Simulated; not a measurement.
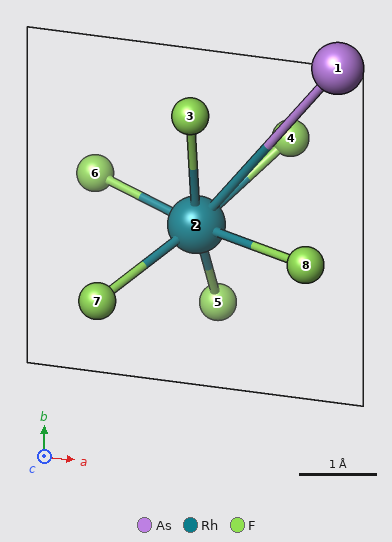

Figure 1. The starting structure (ball-and-stick view of the cell of the calculation, along the c axis; atoms are numbered from 1 in the order of the input).

Geometry relaxation, with input and output: RhAsF6 (part 1 of 3)

System: RhAsF6 (P1, 8 atoms in the cell).
Method: DFT, PBEsol, plane waves, PAW, no spin polarisation.

The structure was built on a prototype by a generator; it need not be a known phase. Figures and captions count atoms from 1; the log counts them from 0 in places.

**Input**
```yaml
crystal:
  lattice:
    - [3.3293519049, 1.8340421187, 2.3082706096]
    - [-3.3099591878, 1.8638943432, 2.2559224608]
    - [0.0355491434, -3.8215006869, 2.3840545445]
  atoms:
    - { symbol: As, position: [-0.0757997497, -0.0036144011, -0.0147463483] }
    - { symbol: Rh, position: [0.5033286567, 0.4765011308, 0.4730872839] }
    - { symbol: F, position: [0.4847573566, 0.7968487187, 0.7950609307] }
    - { symbol: F, position: [0.7834078369, 0.770865405, 0.4554834915] }
    - { symbol: F, position: [0.5674120816, 0.2540811289, 0.1763022204] }
    - { symbol: F, position: [0.2018862297, 0.5906636434, 0.243895507] }
    - { symbol: F, position: [0.2078800175, 0.2103176632, 0.6378846614] }
    - { symbol: F, position: [0.8279723732, 0.3984300078, 0.8083962163] }
kpoints:
  mp_grid: { grid: [4, 4, 4] }
hamiltonian:
  xc: pbesol
scf:
  occupations: { method: fermi_dirac, width: 0.05 }
relax:
  f_tol: 0.01
  cell: {}
  max_steps: 120
output:
  write_density: true
  write_potential: true
  elf: true
  volumetric_format: npy
```

Run on 4 threads of AMD EPYC (Zen 3), 189 GiB of memory available, shared host.

Launched with:
```bash
dft run input.yaml --threads 4 --pin off --max-ram 4608MiB --backend cpu --events-out ev --progress --plain --runs-dir out
```

**The program's output**
```
Engine: dft, x86_64-unknown-linux-gnu
Pseudopotentials: kind: paw
Pseudopotential: As, paw, valence charge 15, recommended cutoff 420 eV (normal), As.paw
Pseudopotential: Rh, paw, valence charge 17, recommended cutoff 420 eV (normal), Rh.paw
Pseudopotential: F, paw, valence charge 7, recommended cutoff 420 eV (normal), F.paw
Functional definition: PBEsol
  exchange = pbesol_x
  correlation = pbesol_c
Crystal: 8 atoms, lattice volume = 87.161 Å³
Basis set: ecut = 420 eV, 1707 PW (Γ), exchange–correlation on 60×60×64 points (8 copies of the dense FFT grid, shifted against one another)
Bands: 45, of which v1, the nominal top of the filled ones, is band 37 counted from 1 (36 counted from 0)
Symmetry: 1 space group operations
Space group: P1 (ITA 1), of the structure as read, at distance tolerance 4.4e-5 Å
k-points: 36 of 64 (time reversal used)
Non-local potential: As, projectors of the file, l = 0: 2, l = 1: 2, l = 2: 3, l = 3: 1
Non-local potential: Rh, projectors of the file, l = 0: 3, l = 1: 2, l = 2: 2, l = 3: 1
Non-local potential: F, projectors of the file, l = 0: 2, l = 1: 2, l = 2: 1
PAW form: soft (Blöchl's): semilocal exchange-correlation on the pseudo side does not see the compensation charge
PAW frozen core: As, regenerated for the run's functional, and the local potential with it (the file was generated under x = pbe(κ = 0.804, μ = 0.2195149727645171), c = pbe(β = 0.06672455060314922))
PAW frozen core: Rh, regenerated for the run's functional, and the local potential with it (the file was generated under x = pbe(κ = 0.804, μ = 0.2195149727645171), c = pbe(β = 0.06672455060314922))
PAW frozen core: F, regenerated for the run's functional, and the local potential with it (the file was generated under x = pbe(κ = 0.804, μ = 0.2195149727645171), c = pbe(β = 0.06672455060314922))
PAW one-centre angular grid: As, 590 points (default); XC on 64 Gauss nodes
PAW one-centre angular grid: Rh, 590 points (default); XC on 64 Gauss nodes
PAW one-centre angular grid: F, 110 points (default); XC on 64 Gauss nodes
Initial density: superposition of atomic densities (neutral atoms: chi_scale 0, normalization atom), corrected by the library's trained network
Initial wavefunctions: pseudopotential atomic-orbital guess
Functional: x = pbesol(κ = 0.804, μ = 0.12345679012345678), c = pbesol(β = 0.046)
SCF iter   1: F=—  HF=-15945.616203 eV  |F-HF|=—  |Δ(HF+E_count)|=         —  Δρ=2.04e-2  dr2=2.34e-1  ethr=1.77e-3  ⟨swp⟩=6.3  Hψ=6426  notcnv=0  defer=18
preconditioner: auto → Resta (q_TF=auto, 2.655 Å⁻¹)  ε∞=5.2  [insulator: Δε(μ)=0.502 eV  Ē_g=14.477 eV  σ=0.050 eV  W_gap=0.98  n_scr=24 (ndim 8)  ℏωp=29.8 eV  f_vac=0.070  D(μ)=0.03/eV (n_scr^D=0)  ε∞_Penn≈5.2]
SCF iter   2: F=—  HF=-15945.567520 eV  |F-HF|=—  |Δ(HF+E_count)|=   4.87e-2  Δρ=8.20e-3  dr2=4.16e-2  ethr=3.17e-4  ⟨swp⟩=2.1  Hψ=2657  notcnv=0  defer=75
SCF iter   3: F=—  HF=-15945.560856 eV  |F-HF|=—  |Δ(HF+E_count)|=   6.66e-3  Δρ=3.93e-3  dr2=1.34e-2  ethr=5.62e-5  ⟨swp⟩=2.8  Hψ=2758  notcnv=0  defer=75
SCF iter   4: F=—  HF=-15945.559480 eV  |F-HF|=—  |Δ(HF+E_count)|=   1.38e-3  Δρ=2.50e-3  dr2=3.67e-3  ethr=1.81e-5  ⟨swp⟩=1.0  Hψ=1546  notcnv=0  defer=75
SCF iter   5: F=—  HF=-15945.558729 eV  |F-HF|=—  |Δ(HF+E_count)|=   7.52e-4  Δρ=6.22e-4  dr2=3.68e-4  ethr=4.96e-6  ⟨swp⟩=2.4  Hψ=2598  notcnv=0  defer=75
SCF iter   6: F=—  HF=-15945.558779 eV  |F-HF|=—  |Δ(HF+E_count)|=   5.04e-5  Δρ=2.18e-4  dr2=4.27e-5  ethr=4.97e-7  ⟨swp⟩=2.1  Hψ=2536  notcnv=0  defer=75
SCF iter   7: F=—  HF=-15945.558845 eV  |F-HF|=—  |Δ(HF+E_count)|=   6.57e-5  Δρ=9.25e-5  dr2=5.56e-6  ethr=5.77e-8  ⟨swp⟩=2.0  Hψ=2652  notcnv=0  defer=75
SCF iter   8: F=—  HF=-15945.558849 eV  |F-HF|=—  |Δ(HF+E_count)|=   4.35e-6  Δρ=6.07e-5  dr2=2.15e-6  ethr=7.51e-9  ⟨swp⟩=2.0  Hψ=2623  notcnv=0  defer=75
SCF iter   9: F=—  HF=-15945.558849 eV  |F-HF|=—  |Δ(HF+E_count)|=   9.39e-8  Δρ=1.52e-5  dr2=1.94e-7  ethr=2.91e-9  ⟨swp⟩=2.0  Hψ=2701  notcnv=0  defer=75
SCF iter  10: F=-15945.558849 eV  HF=-15945.558849 eV  |F-HF|=8.31e-9  |Δ(HF+E_count)|=   5.20e-8  Δρ=4.58e-6  dr2=1.47e-8  ethr=1.35e-10  ⟨swp⟩=8.0  Hψ=9363  notcnv=0
SCF 1 converged in 10 iterations: F = -15945.558849 eV  dr2 = 1.47e-8
  greatest PAW one-centre occupation: 1.000 electrons in one spin orbital (limit 2), on the Rh atom at site 1 (counted from 0), in its partial waves of l = 0
relax step   1: F+E_penalty+E_count = -15945.55884923 eV  Δ(F+E_penalty+E_count) = +0.000e0 eV  max|allowed force component| = 1.133e1 eV/Å  Δτ_max = 0.0000 Å  P = +29.845 GPa  Ω = 87.161 Å³  (10 SCF iters, dr2 threshold 1.00e-7 eV, accepted)
Crystal: 8 atoms, lattice volume = 92.275 Å³
Basis set: ecut = 420 eV, 1811 PW (Γ), exchange–correlation on 60×60×64 points (8 copies of the dense FFT grid, shifted against one another)
Initial density: handed on by an earlier stage of this run
Initial wavefunctions: those handed on with the density
iter 1 solved again at ethr=1.12e-3 eV; its pass at ethr=3.10e-3 eV (dr2=8.26e-1 eV) is discarded
SCF iter   1: F=—  HF=-15948.833297 eV  |F-HF|=—  |Δ(HF+E_count)|=         —  Δρ=6.19e-2  dr2=8.28e-1  ethr=1.12e-3  ⟨swp⟩=1.2  Hψ=8245  notcnv=0
preconditioner: auto → Resta (q_TF=auto, 2.630 Å⁻¹)  ε∞=5.2  [insulator: Δε(μ)=0.739 eV  Ē_g=14.096 eV  σ=0.050 eV  W_gap=1.00  n_scr=24 (ndim 8)  ℏωp=28.9 eV  f_vac=0.085  D(μ)=0.00/eV (n_scr^D=0)  ε∞_Penn≈5.2]
SCF iter   2: F=—  HF=-15948.696596 eV  |F-HF|=—  |Δ(HF+E_count)|=   1.37e-1  Δρ=3.03e-2  dr2=1.59e-1  ethr=1.12e-3  ⟨swp⟩=2.1  Hψ=1913  notcnv=0
SCF iter   3: F=—  HF=-15948.681674 eV  |F-HF|=—  |Δ(HF+E_count)|=   1.49e-2  Δρ=8.56e-3  dr2=4.09e-2  ethr=2.15e-4  ⟨swp⟩=3.0  Hψ=3556  notcnv=0  defer=91
SCF iter   4: F=—  HF=-15948.676656 eV  |F-HF|=—  |Δ(HF+E_count)|=   5.02e-3  Δρ=2.05e-3  dr2=2.49e-3  ethr=5.53e-5  ⟨swp⟩=2.7  Hψ=2802  notcnv=0  defer=91
SCF iter   5: F=—  HF=-15948.676894 eV  |F-HF|=—  |Δ(HF+E_count)|=   2.38e-4  Δρ=1.13e-3  dr2=9.60e-4  ethr=3.37e-6  ⟨swp⟩=2.0  Hψ=2825  notcnv=0  defer=91
SCF iter   6: F=—  HF=-15948.676771 eV  |F-HF|=—  |Δ(HF+E_count)|=   1.23e-4  Δρ=3.65e-4  dr2=1.31e-4  ethr=1.30e-6  ⟨swp⟩=2.0  Hψ=2341  notcnv=0  defer=91
SCF iter   7: F=—  HF=-15948.676843 eV  |F-HF|=—  |Δ(HF+E_count)|=   7.16e-5  Δρ=2.16e-4  dr2=4.36e-5  ethr=1.77e-7  ⟨swp⟩=2.0  Hψ=2261  notcnv=0  defer=91
SCF iter   8: F=—  HF=-15948.676841 eV  |F-HF|=—  |Δ(HF+E_count)|=   2.33e-6  Δρ=8.94e-5  dr2=5.42e-6  ethr=5.89e-8  ⟨swp⟩=2.0  Hψ=2711  notcnv=0  defer=91
SCF iter   9: F=-15948.676840 eV  HF=-15948.676840 eV  |F-HF|=1.01e-7  |Δ(HF+E_count)|=   3.07e-7  Δρ=2.56e-5  dr2=4.23e-7  ethr=1.08e-9  ⟨swp⟩=7.0  Hψ=12357  notcnv=0
SCF 2 converged in 9 iterations: F = -15948.676840 eV  dr2 = 4.23e-7
relax step   2: F+E_penalty+E_count = -15948.67684041 eV  Δ(F+E_penalty+E_count) = -3.118e0 eV  max|allowed force component| = 3.577e0 eV/Å  Δτ_max = 0.1610 Å  P = +5.364 GPa  Ω = 92.275 Å³  energy of the carried Pulay correction = -2.838e-2 eV  (9 SCF iters, dr2 threshold 8.00e-7 eV, accepted)
[... from here on the SCF iterations and repeated set-up lines of each step are left out, up to the last step ...]
SCF 3 converged in 9 iterations: F = -15949.665554 eV  dr2 = 2.62e-7
relax step   3: F+E_penalty+E_count = -15949.66555367 eV  Δ(F+E_penalty+E_count) = -9.887e-1 eV  max|allowed force component| = 1.316e0 eV/Å  Δτ_max = 0.1879 Å  P = +5.875 GPa  Ω = 91.439 Å³  energy of the carried Pulay correction = -2.385e-2 eV  (9 SCF iters, dr2 threshold 8.00e-7 eV, accepted)
SCF 4 converged in 8 iterations: F = -15950.130615 eV  dr2 = 6.47e-7
relax step   4: F+E_penalty+E_count = -15950.13061477 eV  Δ(F+E_penalty+E_count) = -4.651e-1 eV  max|allowed force component| = 8.374e-1 eV/Å  Δτ_max = 0.1947 Å  P = +2.969 GPa  Ω = 93.831 Å³  energy of the carried Pulay correction = -3.670e-2 eV  (8 SCF iters, dr2 threshold 8.00e-7 eV, accepted)
SCF 5 converged in 9 iterations: F = -15950.484668 eV  dr2 = 1.34e-7
relax step   5: F+E_penalty+E_count = -15950.48466841 eV  Δ(F+E_penalty+E_count) = -3.541e-1 eV  max|allowed force component| = 6.480e-1 eV/Å  Δτ_max = 0.2000 Å  P = +2.650 GPa  Ω = 93.681 Å³  energy of the carried Pulay correction = -3.590e-2 eV  (9 SCF iters, dr2 threshold 8.00e-7 eV, accepted)
SCF 6 converged in 9 iterations: F = -15950.595162 eV  dr2 = 1.22e-7
relax step   6: F+E_penalty+E_count = -15950.59516177 eV  Δ(F+E_penalty+E_count) = -1.105e-1 eV  max|allowed force component| = 1.312e-1 eV/Å  Δτ_max = 0.1531 Å  P = -0.202 GPa  Ω = 94.589 Å³  energy of the carried Pulay correction = -4.069e-2 eV  (9 SCF iters, dr2 threshold 8.00e-7 eV, accepted)
SCF 7 converged in 8 iterations: F = -15950.604759 eV  dr2 = 1.04e-7
relax step   7: F+E_penalty+E_count = -15950.60475945 eV  Δ(F+E_penalty+E_count) = -9.598e-3 eV  max|allowed force component| = 1.787e-1 eV/Å  Δτ_max = 0.0564 Å  P = +0.858 GPa  Ω = 93.984 Å³  energy of the carried Pulay correction = -3.750e-2 eV  (8 SCF iters, dr2 threshold 8.00e-7 eV, accepted)
SCF 8 converged in 7 iterations: F = -15950.608308 eV  dr2 = 7.31e-7
relax step   8: F+E_penalty+E_count = -15950.60830827 eV  Δ(F+E_penalty+E_count) = -3.549e-3 eV  max|allowed force component| = 9.665e-2 eV/Å  Δτ_max = 0.0470 Å  P = -0.582 GPa  Ω = 94.619 Å³  energy of the carried Pulay correction = -4.085e-2 eV  (7 SCF iters, dr2 threshold 8.00e-7 eV, accepted)
SCF 9 converged in 6 iterations: F = -15950.612296 eV  dr2 = 7.52e-7
relax step   9: F+E_penalty+E_count = -15950.61229591 eV  Δ(F+E_penalty+E_count) = -3.988e-3 eV  max|allowed force component| = 7.553e-2 eV/Å  Δτ_max = 0.0392 Å  P = +0.147 GPa  Ω = 94.301 Å³  energy of the carried Pulay correction = -3.918e-2 eV  (6 SCF iters, dr2 threshold 8.00e-7 eV, accepted)
SCF 10 converged in 6 iterations: F = -15950.612909 eV  dr2 = 1.33e-7
relax step  10: F+E_penalty+E_count = -15950.61290904 eV  Δ(F+E_penalty+E_count) = -6.131e-4 eV  max|allowed force component| = 1.060e-2 eV/Å  Δτ_max = 0.0181 Å  P = +0.014 GPa  Ω = 94.368 Å³  energy of the carried Pulay correction = -3.953e-2 eV  (6 SCF iters, dr2 threshold 3.57e-7 eV, accepted)
SCF 11 converged in 6 iterations: F = -15950.612810 eV  dr2 = 3.90e-9
relax step  11: F+E_penalty+E_count = -15950.61281003 eV  Δ(F+E_penalty+E_count) = +9.902e-5 eV  max|allowed force component| = 4.536e-3 eV/Å  Δτ_max = 0.0022 Å  P = -0.008 GPa  Ω = 94.390 Å³  energy of the carried Pulay correction = -3.964e-2 eV  (6 SCF iters, dr2 threshold 7.03e-9 eV, accepted)
SCF 12 converged in 10 iterations: F = -15950.912594 eV  dr2 = 3.41e-11
relax step  12: F+E_penalty+E_count = -15950.91259376 eV  Δ(F+E_penalty+E_count) = -2.998e-1 eV  max|allowed force component| = 1.487e-2 eV/Å  Δτ_max = 0.0000 Å  P = +4.279 GPa  Ω = 94.390 Å³  stress off target by 8.89e0 GPa  SCF on the basis re-selected at this cell (its energy is not comparable with the rows above)  (10 SCF iters)
SCF 13 converged in 8 iterations: F = -15951.054237 eV  dr2 = 1.76e-7
relax step  13: F+E_penalty+E_count = -15951.05423688 eV  Δ(F+E_penalty+E_count) = -1.416e-1 eV  max|allowed force component| = 8.004e-2 eV/Å  Δτ_max = 0.0675 Å  P = +2.124 GPa  Ω = 96.722 Å³  energy of the carried Pulay correction = -1.555e-2 eV  (8 SCF iters, dr2 threshold 8.00e-7 eV, accepted)
SCF 14 converged in 8 iterations: F = -15951.088463 eV  dr2 = 2.81e-7
relax step  14: F+E_penalty+E_count = -15951.08846288 eV  Δ(F+E_penalty+E_count) = -3.423e-2 eV  max|allowed force component| = 1.972e-1 eV/Å  Δτ_max = 0.0669 Å  P = -0.530 GPa  Ω = 99.247 Å³  energy of the carried Pulay correction = -3.592e-2 eV  (8 SCF iters, dr2 threshold 8.00e-7 eV, accepted)
SCF 15 converged in 6 iterations: F = -15951.094412 eV  dr2 = 6.23e-7
relax step  15: F+E_penalty+E_count = -15951.09441196 eV  Δ(F+E_penalty+E_count) = -5.949e-3 eV  max|allowed force component| = 7.667e-2 eV/Å  Δτ_max = 0.0171 Å  P = +0.133 GPa  Ω = 98.910 Å³  energy of the carried Pulay correction = -3.324e-2 eV  (6 SCF iters, dr2 threshold 8.00e-7 eV, accepted)
SCF 16 converged in 6 iterations: F = -15951.094937 eV  dr2 = 1.98e-7
relax step  16: F+E_penalty+E_count = -15951.09493703 eV  Δ(F+E_penalty+E_count) = -5.251e-4 eV  max|allowed force component| = 8.450e-3 eV/Å  Δτ_max = 0.0139 Å  P = -0.007 GPa  Ω = 98.929 Å³  energy of the carried Pulay correction = -3.342e-2 eV  (6 SCF iters, dr2 threshold 3.67e-7 eV, accepted)
SCF 17 converged in 9 iterations: F = -15951.180242 eV  dr2 = 4.11e-11
relax step  17: F+E_penalty+E_count = -15951.18024174 eV  Δ(F+E_penalty+E_count) = -8.530e-2 eV  max|allowed force component| = 9.278e-3 eV/Å  Δτ_max = 0.0000 Å  P = +0.829 GPa  Ω = 98.929 Å³  stress off target by 2.37e0 GPa  SCF on the basis re-selected at this cell (its energy is not comparable with the rows above)  (9 SCF iters)
SCF 18 converged in 7 iterations: F = -15951.204439 eV  dr2 = 3.69e-7
relax step  18: F+E_penalty+E_count = -15951.20443856 eV  Δ(F+E_penalty+E_count) = -2.420e-2 eV  max|allowed force component| = 1.292e-2 eV/Å  Δτ_max = 0.0534 Å  P = +0.205 GPa  Ω = 99.684 Å³  energy of the carried Pulay correction = -4.333e-3 eV  (7 SCF iters, dr2 threshold 8.00e-7 eV, accepted)
SCF 19 converged in 6 iterations: F = -15951.203825 eV  dr2 = 4.65e-7
relax step  19: F+E_penalty+E_count = -15951.20382455 eV  Δ(F+E_penalty+E_count) = +6.140e-4 eV  max|allowed force component| = 2.138e-2 eV/Å  Δτ_max = 0.0156 Å  P = -0.058 GPa  Ω = 100.071 Å³  energy of the carried Pulay correction = -6.583e-3 eV  (6 SCF iters, dr2 threshold 6.50e-7 eV, accepted)
SCF 20 converged in 5 iterations: F = -15951.204621 eV  dr2 = 2.24e-8
relax step  20: F+E_penalty+E_count = -15951.20462100 eV  Δ(F+E_penalty+E_count) = -7.965e-4 eV  max|allowed force component| = 2.226e-3 eV/Å  Δτ_max = 0.0019 Å  P = +0.010 GPa  Ω = 99.948 Å³  energy of the carried Pulay correction = -5.893e-3 eV  (5 SCF iters, dr2 threshold 2.86e-8 eV, accepted)
SCF 21 converged in 8 iterations: F = -15951.218701 eV  dr2 = 1.51e-11
```

The PBEsol relaxation behind this (8 atoms in its input) took 4.4 min (wall time) on 4 threads of AMD EPYC (Zen 3). The machine was shared, so the time is rough. The program was a development build.
